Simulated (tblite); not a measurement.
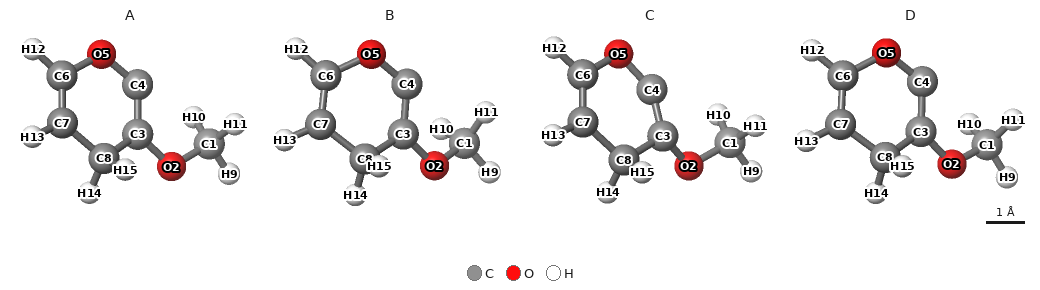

4 geometries from one relaxation of C6H7O2 (multiplicity 2), in shuffled order. The picture is a ball-and-stick view, seen at a tilt.

All numbers below come from tblite 0.8.0, GFN2-xTB geometry optimisation, gas phase. 

Q: Order the frames from highest to lowest energy.

A: C, A, D, B. They are steps 0, 17, 29, 79, at +19.7 kcal/mol, +2.63 kcal/mol, +0.86 kcal/mol relative to the last. Over 79 geometry steps the energy falls by 19.7 kcal/mol. O5 moves most after the best rigid fit: 0.72 Å. By element the largest moves are O 0.72 Å, H 0.71 Å, C 0.55 Å. Among the contacts that change: C7–C8 1.536 → 1.503 Å, O5–C6 1.397 → 1.367 Å, C3–C4 1.311 → 1.339 Å, C6–C7 1.354 → 1.330 Å. Among the angles between lasting bonds that change: C3–C4–O5 143.7° → 123.2°, C4–O5–C6 105.4° → 116.7°, C4–C3–C8 112.1° → 118.9°.

Run time: the GFN2-xTB geometry optimisation behind this (15 atoms in its input) took 0.44 s of wall time on one thread of Arm Neoverse V1, with a peak memory of 0.24 GiB. The host was shared with other jobs.
